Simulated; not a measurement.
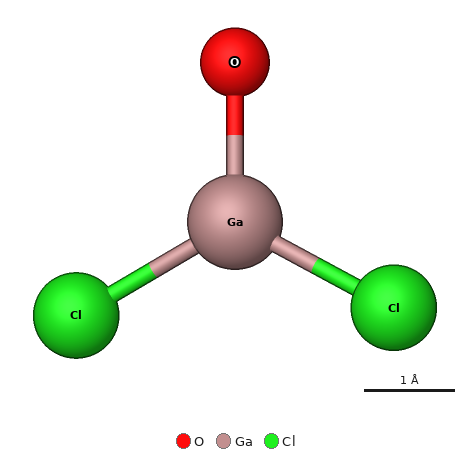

Figure 1. The input geometry (ball-and-stick view, seen at a tilt). Sticks mark near contacts.

## Run report: GaCl₂O (charge +1), single-point calculation

GaCl₂O, charge +1, computed with wB97X/aug-cc-pVDZ, RKS.

The run did not end well. The geometry is that of the parent species in another charge or spin state. The geometry comes from this level: PBE0-D4/def2-TZVP.

## Input
```yaml
crystal:
  periodic: [false, false, false]
  atoms:
    - {symbol: O, position_ang: [0.746300, 1.055700, 1.312100]}
    - {symbol: Ga, position_ang: [0.035800, 0.016900, 0.034200]}
    - {symbol: Cl, position_ang: [0.760400, -1.952900, -0.180900]}
    - {symbol: Cl, position_ang: [-1.486800, 0.819800, -1.185700]}
basis:
  gaussian:
    orbitals: aug-cc-pVDZ
total_charge: 1
hamiltonian:
  xc: {name: wB97X}
accuracy: high
output: {orbitals: {seedname: orbitals}}
```

Launched with:
```bash
dft run input.yaml --threads 1 --pin off --max-ram 3480MiB --events-out events.jsonl --progress --plain --runs-dir runs
```

## The program's output
```
Functional definition: wB97X
  name "wB97X"
  parameter omega = 0.3/bohr
  parameter cx = 0.157706
  parameter cx1 = 0.726479
  parameter cx2 = 1.04760
  parameter cx3 = -5.70635
  parameter cx4 = 13.2794
  parameter css1 = -4.33879
  parameter css2 = 18.2308
  parameter css3 = -31.7430
  parameter css4 = 17.2901
  parameter cos1 = 2.37031
  parameter cos2 = -11.3995
  parameter cos3 = 6.58405
  parameter cos4 = -3.78132
  exchange = spin_sum(e_x_unif_sr(omega)*poly(b97_u_x, 1 - cx, cx1, cx2, cx3, cx4)) + cx*exact_x_sr(omega)
      + exact_x_lr(omega)
  correlation = spin_sum(e_c_pw_same_spin*poly(b97_u_same, 1, css1, css2, css3, css4))
      + integral(e_c_pw_opposite_spin*poly(b97_u_opposite, 1, cos1, cos2, cos3, cos4))
2215 factors; integrals over basis functions are off by at most 3.7e-9 eV
527 factors; integrals over basis functions are off by at most 1.2e-9 eV
mean field evaluation 1: about -79433.3255 eV, gradient 9.2e1 eV
mean field evaluation 2: about -79241.0345 eV, gradient 1.9e2 eV
mean field evaluation 4: about -79447.0257 eV, gradient 6.3e1 eV
mean field evaluation 8: about -79457.7857 eV, gradient 7.8e0 eV
mean field evaluation 16: about -79458.0445 eV, gradient 1.4e-1 eV
mean field evaluation 32: about -79458.0460 eV, gradient 5.6e-4 eV
mean field evaluation 64: about -79458.0460 eV, gradient 7.1e-7 eV
```

## Outcome

```tsv
quantity	value
outcome	stopped at the time limit
hardware	1 thread of Arm Neoverse V2, 128 GiB of memory available, shared host
wall time	2 min
peak memory	0.75 GiB
```

The run was cut off by its time limit, so the output is incomplete.
